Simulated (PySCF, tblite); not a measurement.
**C₅H₄NSSe−: geometry, infrared bands and NMR shifts**

What infrared bands and NMR shifts should C₅H₄NSSe− (`[H]/N=C\c1ccc([S-])[se]1`) show?

The runs use tblite 0.8.0 and PySCF 2.14.0, with density-fitted response routines of our own; the level of theory stands in each step. All values are computed, except where a source is named. Atoms count from 0, in the outputs and in this text.

### 1 Starting geometry

12 atoms, charge -1, multiplicity 1; geometry from: force field or distance geometry start.

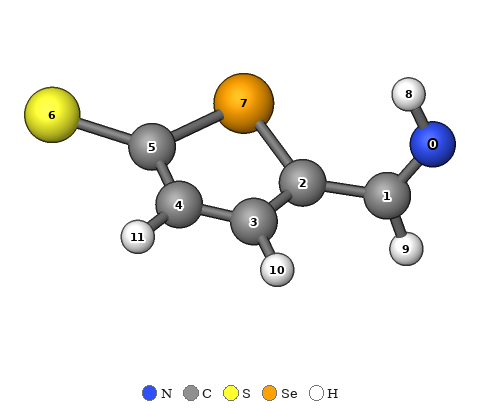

The starting geometry (nitrogen blue, carbon grey, sulfur yellow, selenium orange, hydrogen white), atoms numbered; sticks join atoms by distance.

### 2 Geometry optimisation with GFN2-xTB

What the job is given:

```
{"job": {"kind": "relax", "xc": "GFN2-xTB", "basis": "xTB"}, "charge": -1, "multiplicity": 1}
N     -2.725100     0.966900    -0.363000
C     -2.099000     0.031500     0.242900
C     -0.604500     0.062700     0.267900
C      0.215500    -0.792200    -0.382000
C      1.539900    -0.658800    -0.277400
C      2.071200     0.357200     0.443200
S      3.852800     0.702400     0.669900
Se     0.504100     1.406500     1.225600
H     -2.155800     1.728700    -0.830700
H     -2.592400    -0.792700     0.764500
H     -0.241900    -1.640100    -0.978600
H      2.236300    -1.372700    -0.808100
```

Command:

```bash
$ OMP_NUM_THREADS=1 python probes_run.py task.json out
```

The driver reads the jobs from task.json and runs them one after another.

The log of the run:

```text
step      E/eV     max force
  0    -605.16653    4.254
  1    -605.66274    2.140
  2    -605.83300    1.150
  3    -605.91748    1.065
  4    -605.94765    0.623
  5    -605.97449    0.414
  6    -605.98616    0.338
  7    -606.00112    0.344
  8    -606.01486    0.342
  9    -606.02439    0.267
 10    -606.03356    0.302
 11    -606.04349    0.289
 12    -606.05523    0.325
 13    -606.06813    0.380
 14    -606.08263    0.306
 15    -606.10130    0.439
 16    -606.12974    0.580
 17    -606.17006    0.643
 18    -606.21408    0.833
 19    -606.26124    0.727
 20    -606.30320    0.576
 21    -606.30262    1.086
 22    -606.34123    0.499
 23    -606.35848    0.403
 24    -606.39655    0.430
 25    -606.40930    0.398
 26    -606.43081    0.274
 27    -606.43925    0.211
 28    -606.44715    0.258
 29    -606.45526    0.267
 30    -606.46275    0.267
 31    -606.46951    0.227
 32    -606.47584    0.226
 33    -606.48036    0.206
 34    -606.48473    0.200
 35    -606.48771    0.153
 36    -606.48968    0.095
 37    -606.49130    0.099
 38    -606.49265    0.107
 39    -606.49353    0.097
 40    -606.49405    0.074
 41    -606.49444    0.051
 42    -606.49485    0.077
 43    -606.49532    0.088
 44    -606.49578    0.085
 45    -606.49621    0.057
 46    -606.49658    0.056
 47    -606.49685    0.041
 48    -606.49703    0.033
 49    -606.49714    0.033
 50    -606.49725    0.035
 51    -606.49738    0.030
 52    -606.49747    0.020
 53    -606.49752    0.015
 54    -606.49755    0.014
 55    -606.49758    0.014
 56    -606.49762    0.016
 57    -606.49765    0.013
 58    -606.49768    0.013
 59    -606.49770    0.012
 60    -606.49771    0.008
```

Step by step: (not every step is listed)

| step | energy from step 0 (eV) | largest force (eV/Å) |
| --- | --- | --- |
| 0 | 0.0000 | 4.2542 |
| 1 | -0.4962 | 2.1404 |
| 2 | -0.6665 | 1.1503 |
| 3 | -0.7509 | 1.0654 |
| 4 | -0.7811 | 0.6228 |
| 5 | -0.8080 | 0.4137 |
| 6 | -0.8196 | 0.3379 |
| 7 | -0.8346 | 0.3440 |
| 8 | -0.8483 | 0.3421 |
| 12 | -0.8887 | 0.3245 |
| 16 | -0.9632 | 0.5797 |
| 20 | -1.1367 | 0.5760 |
| 24 | -1.2300 | 0.4298 |
| 28 | -1.2806 | 0.2585 |
| 32 | -1.3093 | 0.2259 |
| 36 | -1.3232 | 0.0946 |
| 40 | -1.3275 | 0.0742 |
| 44 | -1.3293 | 0.0854 |
| 48 | -1.3305 | 0.0328 |
| 52 | -1.3309 | 0.0199 |
| 55 | -1.3311 | 0.0145 |
| 56 | -1.3311 | 0.0156 |
| 57 | -1.3311 | 0.0128 |
| 58 | -1.3311 | 0.0135 |
| 59 | -1.3312 | 0.0124 |
| 60 | -1.3312 | 0.0085 |

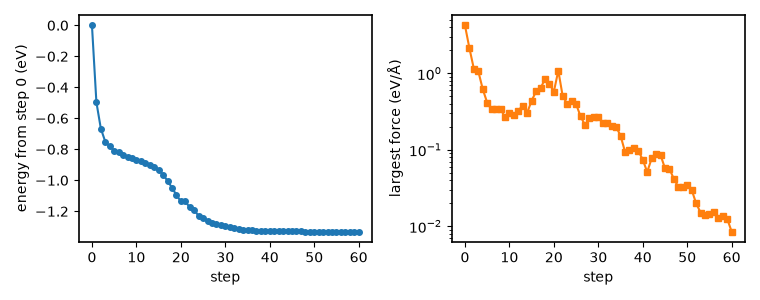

Energy and force, step by step.

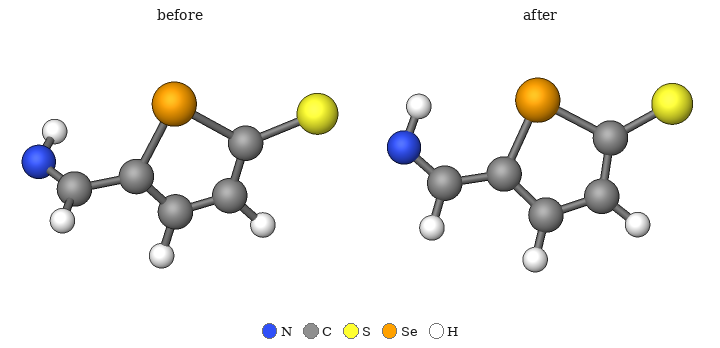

Before and after, at one scale.

Distances of close pairs at the start and the end, largest changes first:

| bond | before (Å) | after (Å) | change (Å) |
| --- | --- | --- | --- |
| C5–S6 | 1.829 | 1.663 | -0.166 |
| C5–Se7 | 2.042 | 1.934 | -0.108 |
| C1–C2 | 1.495 | 1.417 | -0.078 |
| C2–Se7 | 1.988 | 1.911 | -0.077 |
| C3–C4 | 1.335 | 1.386 | +0.051 |
| C3–H10 | 1.133 | 1.082 | -0.051 |
| C4–H11 | 1.130 | 1.079 | -0.050 |
| N0–H8 | 1.060 | 1.026 | -0.034 |

The end geometry stands in the next job.

### 3 Harmonic vibrations with GFN2-xTB

What the job is given:

```
{"job": {"kind": "ir", "xc": "GFN2-xTB", "basis": "xTB"}, "charge": -1, "multiplicity": 1}
N     -2.791985     1.101327     0.131137
C     -1.988682     0.131231    -0.093573
C     -0.574380     0.084154    -0.018450
C      0.235427    -1.008479    -0.275462
C      1.602811    -0.829017    -0.133202
C      2.034653     0.431849     0.253380
S      3.601851     0.927826     0.502720
Se     0.498806     1.585907     0.476484
H     -2.287495     1.952801     0.402095
H     -2.461075    -0.808546    -0.387810
H     -0.192014    -1.956313    -0.575005
H      2.323281    -1.613425    -0.308340
```

The log of the run:

```text
mode    cm-1     km/mol
  1      66.7      7.65
  2     137.8      8.54
  3     164.0      0.42
  4     212.8      1.45
  5     288.1      0.02
  6     307.2      4.52
  7     385.7      0.84
  8     453.9      4.96
  9     498.8      4.51
 10     504.1      1.69
 11     551.6      6.95
 12     666.3     12.94
 13     736.2     38.01
 14     767.1     10.74
 15     834.4      0.03
 16     920.1    124.26
 17    1018.8     24.87
 18    1086.5      9.46
 19    1143.7     23.47
 20    1197.9     55.80
 21    1219.6    109.03
 22    1309.2     59.53
 23    1366.4     79.72
 24    1435.5    556.99
 25    1493.1    113.62
 26    1621.2    713.27
 27    2930.7    130.91
 28    3040.7     94.49
 29    3079.2     63.60
 30    3218.2     53.91
```

The strongest bands and the atoms that carry them (share of the mass-weighted mode):

| cm⁻¹ | km/mol | atoms |
| --- | --- | --- |
| 920 | 124.3 | C5 47 %, C4 25 %, S6 13 % |
| 1220 | 109.0 | H9 36 %, C2 26 %, H8 14 %, C1 11 % |
| 1366 | 79.7 | H9 42 %, H8 28 %, C1 13 % |
| 1436 | 557.0 | C4 57 %, C3 18 %, C5 16 % |
| 1493 | 113.6 | C3 42 %, C2 37 % |
| 1621 | 713.3 | C1 61 %, N0 32 % |
| 2931 | 130.9 | H9 93 % |
| 3041 | 94.5 | H10 90 % |

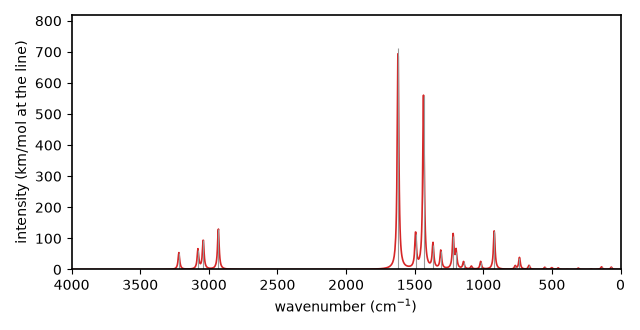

The infrared spectrum from these modes, unscaled. Lines are broadened to a width of 14 cm⁻¹ (Lorentzian).

### 4 Shielding tensors: PBE0/pcSseg-1

Same as in step 3 but for these lines:

```diff
@@ -1,2 +1,2 @@
-{"job": {"kind": "ir", "xc": "GFN2-xTB", "basis": "xTB"}, "charge": -1, "multiplicity": 1}
+{"job": {"kind": "nmr", "xc": "PBE0", "basis": "pcSseg-1"}, "charge": -1, "multiplicity": 1}
 N     -2.791985     1.101327     0.131137
```

Method: GIAO PBE0/pcSseg-1 NMR shielding, non-relativistic, gas phase.

The log of the run:

```text
coarse grid: 54560 points
cycle   1  E = -3046.3686687890  dE =  3.241e-01  |g| = 8.426e-01  |ddm| = 4.026e+00
cycle   2  E = -3046.2922170947  dE =  7.645e-02  |g| = 8.785e-01  |ddm| = 1.978e+00
cycle   3  E = -3046.4344671993  dE = -1.423e-01  |g| = 2.979e-01  |ddm| = 1.520e+00
cycle   4  E = -3046.4567285937  dE = -2.226e-02  |g| = 1.173e-01  |ddm| = 5.004e-01
cycle   5  E = -3046.4601567324  dE = -3.428e-03  |g| = 3.259e-02  |ddm| = 1.575e-01
cycle   6  E = -3046.4604271715  dE = -2.704e-04  |g| = 1.295e-02  |ddm| = 6.018e-02
cycle   7  E = -3046.4604689223  dE = -4.175e-05  |g| = 4.938e-03  |ddm| = 2.104e-02
cycle   8  E = -3046.4604756168  dE = -6.695e-06  |g| = 1.423e-03  |ddm| = 7.840e-03
final grid: 113344 points
cycle   9  E = -3046.4604786113  dE =  1.086e-06  |g| = 2.479e-03  |ddm| = 4.236e-03
cycle  10  E = -3046.4604736655  dE =  4.946e-06  |g| = 4.891e-03  |ddm| = 8.877e-03
cycle  11  E = -3046.4604801282  dE = -6.463e-06  |g| = 5.639e-04  |ddm| = 6.351e-03
cycle  12  E = -3046.4604802208  dE = -9.267e-08  |g| = 7.575e-05  |ddm| = 7.084e-04
cycle  13  E = -3046.4604802220  dE = -1.117e-09  |g| = 2.134e-05  |ddm| = 9.838e-05
cycle  14  E = -3046.4604802221  dE = -1.055e-10  |g| = 7.046e-06  |ddm| = 2.849e-05
converged SCF energy = -3046.4604802221

GIAO shielding tensors (ppm)
atom      isotropic    diamagn.    paramagn.     s11        s22        s33       span
  0 N      -10.688     326.144    -336.832   -241.720     -5.871    215.528    457.248
  1 C       24.324     245.134    -220.810    -81.091     39.213    114.851    195.942
  2 C       45.824     259.755    -213.931      9.150     46.122     82.199     73.049
  3 C       49.172     250.402    -201.230    -33.289     41.050    139.754    173.043
  4 C       58.660     248.616    -189.955    -11.979     76.772    111.188    123.167
  5 C      -26.501     254.970    -281.471   -106.845    -42.031     69.372    176.218
  6 S      277.376    1056.104    -778.728      4.111    235.156    592.861    588.749
  7 Se    1148.650    2997.633   -1848.983    420.788   1462.148   1563.014   1142.226
  8 H       23.998      36.550     -12.552     18.084     23.242     30.667     12.582
  9 H       24.181      29.086      -4.905     21.902     23.193     27.448      5.546
 10 H       25.409      32.278      -6.868     24.090     24.197     27.941      3.851
 11 H       25.673      31.489      -5.816     23.510     25.762     27.748      4.238
```

It took 35 s on 1 thread of Arm Neoverse V1, shared host; peak memory 0.88 GiB.

Shifts follow as δ = σ(reference) − σ, with reference shieldings (ppm) from runs at the same level and on the same kind of geometry: 1H TMS 31.72, 13C TMS 186.9, 15N NH3 267.7, 77Se Me2Se 1758, 33S CS2 504. The references are single molecules in the gas phase, so shifts against H2O, NH3, PH3, H3PO4 or CFCl3 are not on the usual liquid scales and can be off by tens of ppm.

| atoms | environment | σ (ppm) | δ (ppm) |
| --- | --- | --- | --- |
| C5 | aromatic carbon bearing sulfur | -26.5 | 213.4 |
| C1 | C=N carbon | 24.3 | 162.6 |
| C2 | substituted aromatic carbon | 45.8 | 141.1 |
| C3 | aromatic CH | 49.2 | 137.8 |
| C4 | aromatic CH | 58.7 | 128.3 |
| H8 | hydrogen on an imine nitrogen | 24.00 | 7.72 |
| H9 | hydrogen on a C=N carbon | 24.18 | 7.54 |
| H10 | hydrogen on an aromatic CH | 25.41 | 6.31 |
| H11 | hydrogen on an aromatic CH | 25.67 | 6.04 |
| N0 | imine nitrogen | -10.7 | 278.4 |
| S6 | sulfur bonded to C | 277 | 226 |
| Se7 | selenium bonded to 2 C, in a 5-membered ring | 1149 | 610 |

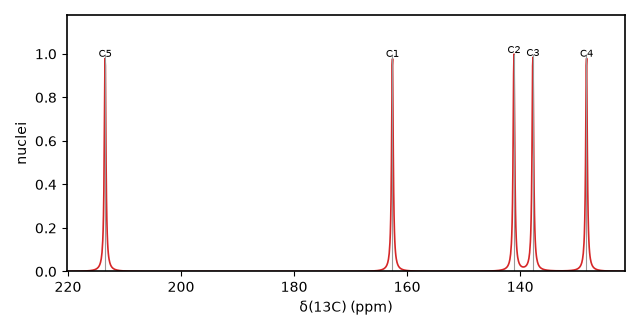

13C lines at the computed shifts, without couplings. Lines are broadened to a width of 0.34 ppm (Lorentzian).

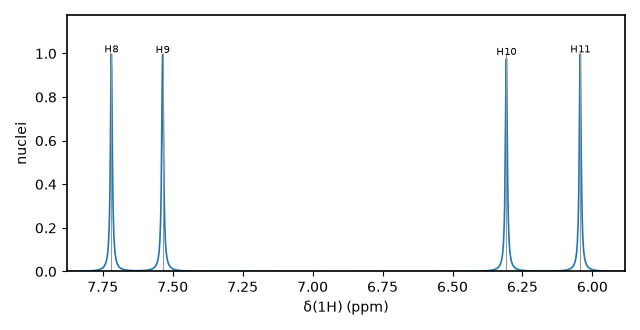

1H lines at the computed shifts, without couplings. Lines are broadened to a width of 0.01 ppm (Lorentzian).

Charges from the same density, by scheme (e):

| atoms | Mulliken | IAO | Hirshfeld | ESP fit |
| --- | --- | --- | --- | --- |
| N0 | -0.43 | -0.54 | -0.33 | -0.92 |
| C1 | 0.13 | 0.02 | -0.01 | 0.50 |
| C2 | -0.36 | -0.26 | -0.10 | -0.38 |
| C3 | -0.02 | -0.16 | -0.08 | -0.09 |
| C4 | 0.00 | -0.25 | -0.13 | -0.23 |
| C5 | -0.32 | -0.21 | -0.06 | 0.10 |
| S6 | -0.37 | -0.40 | -0.44 | -0.54 |
| Se7 | 0.10 | 0.19 | 0.02 | -0.08 |

ESP fit charges:

| atom | value (e) |
| --- | --- |
| N0 | -0.92 |
| C1 | 0.50 |
| C2 | -0.38 |
| C3 | -0.09 |
| C4 | -0.23 |
| C5 | 0.10 |
| S6 | -0.54 |
| Se7 | -0.08 |
| H8 | 0.40 |
| H9 | 0.01 |
| H10 | 0.12 |
| H11 | 0.11 |

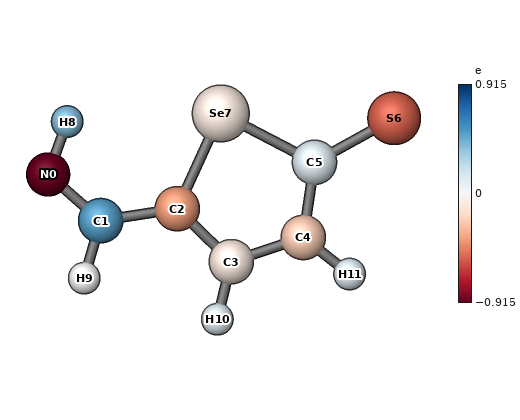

ESP fit charges, as colours on the atoms.

Mayer bond orders: N0–C1 1.93, C1–C2 1.15, C2–C3 1.38, C3–C4 1.36, C4–C5 1.31, C5–S6 1.41, C5–Se7 1.04, Se7–C2 1.05.

Ring of atoms C2, C3, C4, C5, Se7: NICS(0) -7.2, NICS(1) -6.5, NICS(1)zz -10.2 ppm (means of both faces).

### 5 Outcome

```
                                 quantity                                  value
strongest single infrared mode (GFN2-xTB)                  1621 cm⁻¹, 713 km/mol
             zero-point energy (GFN2-xTB)                          46.7 kcal/mol
   13C shifts against TMS (PBE0/pcSseg-1)  213.4, 162.6, 141.1, 137.8, 128.3 ppm
    1H shifts against TMS (PBE0/pcSseg-1)             7.72, 7.54, 6.31, 6.04 ppm
   15N shifts against NH3 (PBE0/pcSseg-1)                              278.4 ppm
   33S shifts against CS2 (PBE0/pcSseg-1)                                226 ppm
77Se shifts against Me2Se (PBE0/pcSseg-1)                                610 ppm
```

Over 60 steps the energy fell by 1.331 eV; of the close pairs, C5–S6 changed most, 1.829 to 1.663 Å. No mode is imaginary among the 30: a minimum at this level. The strongest single mode, at 1621 cm⁻¹, moves mainly C1 and N0. Unscaled tight-binding wavenumbers are off by several per cent, some by more. Its intensities can rank the bands wrongly. At PBE0/pcSseg-1: The largest span, 1142 ppm, is at Se7, where the paramagnetic term is -1849 ppm. Spin-orbit coupling is left out, which matters for shieldings and couplings at and beside the heavy atoms.
